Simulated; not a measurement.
# GeBr2 (model cell, started as fluorite), mode at q = (0, -0.5, -0.5) of 73.0i cm⁻¹, pattern of space group no. 63: energy from the parent against largest atomic shift, fitted and tested on a withheld row

System: GeBr2 (model cell, started as fluorite), mode at q = (0, -0.5, -0.5) of 73.0i cm⁻¹, pattern of space group no. 63, 2 Ge and 4 Br in the cell. Cell as run: a = 4.848, b = 4.848, c = 6.856 Å, angles 90.0, 90.0, 90.0°, 6 atoms. From the study “GeBr2 (model cell, started as fluorite): a soft mode frozen in”.

Method: DFT PBEsol, scalar-relativistic, plane waves, PAW. Settings shared by all rows: cutoff 420 eV. Each path keeps the symmetry of its pattern, so a lower phase may lie along a pattern not tried. The starting cell was built on a prototype and not taken from a measurement, so the phase need not exist.

Computed values, one withheld:

```csv
largest atomic shift (Å),energy from the parent (meV/atom)
0,0.00
0.04,-0.39
0.08,-1.53
0.14,-4.49
0.22,-10.04
0.32,?
0.45,-20.90
0.6,-5.20
```

**Question.** Choose a law, fit it, and give the withheld energy from the parent (largest atomic shift = 0.32 Å).

**Law.** Measured from the parent, where it is zero, the energy is expanded in even powers of the amplitude, as for a mode whose two signs are alike. In symbols, E = c2 u² + c4 u⁴ + c6 u⁶, with energy from the parent in meV/atom.

**Fit.** Least squares on 6 rows gives c2 = -243.795, c4 = 767.749 and c6 = -362.961.

```csv
largest atomic shift (Å),computed,fit,computed − fit
0.04,-0.39,-0.388,-0.002
0.08,-1.53,-1.529,-0.001
0.14,-4.49,-4.486,-0.004
0.22,-10.04,-10.042,0.002
0.45,-20.90,-20.900,0.000
0.6,-5.20,-5.200,0.000
```

The quadratic term is negative, so the parent is unstable along this mode; the fit's minimum lies at u = 0.427 Å, 21.1 meV/atom down.

**Prediction.** At largest atomic shift = 0.32 Å the law predicts -17.304 meV/atom. The computed value is -17.27 meV/atom, 0.034 above the prediction (0.2 % of it). The row lies between fitted rows, so this is an interpolation. The miss is 17 times the rms residual of the fit, 0.002.

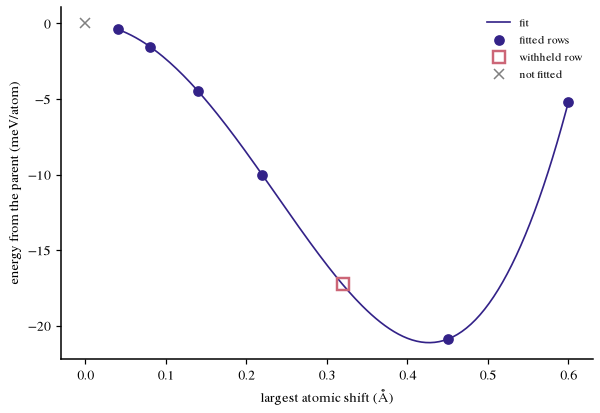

The rows, the fitted law and the withheld row.

Wall times in the study that this comes from, which may hold more runs than are used here (PBEsol, GeBr2, cutoff 420 eV), all on 4 threads of Arm Neoverse V2, shared host:

| run | atoms | k-mesh | q-mesh | runs | wall time |
| --- | --- | --- | --- | --- | --- |
| SCF | 3 | 4×4×4 | – | 1 | 0.4 s |
| cell relaxation | 3 | 6×6×6 | – | 1 | 2 s |
| cell relaxation | 3 | 8×8×8 | – | 1 | 1.6 s |
| DFPT phonons and Raman tensors | 3 | 8×8×8 | – | 1 | 1.7 min |
| DFPT phonons | 3 | 8×8×8 | 4×4×4 | 1 | 2.5 min |
| SCF | 6 | 6×6×4 | – | 16 | 2.2 to 3.5 s each |
| cell relaxation | 6 | 6×6×4 | – | 1 | 2 min |
| cell relaxation | 6 | 6×4×4 | – | 1 | 9.8 s |
| DFPT phonons and Raman tensors | 6 | 6×4×4 | – | 1 | 6.6 min |

[Logs are printed without paths, hosts, clocks, repeated set-up lines and the standing remarks that a program may print on its own settings, such as how far it seeks lower states.]

[Hosts, paths, dates, database ids (printed as entryN), source tags and the programs' standing remarks are cut or masked in the printed files.]
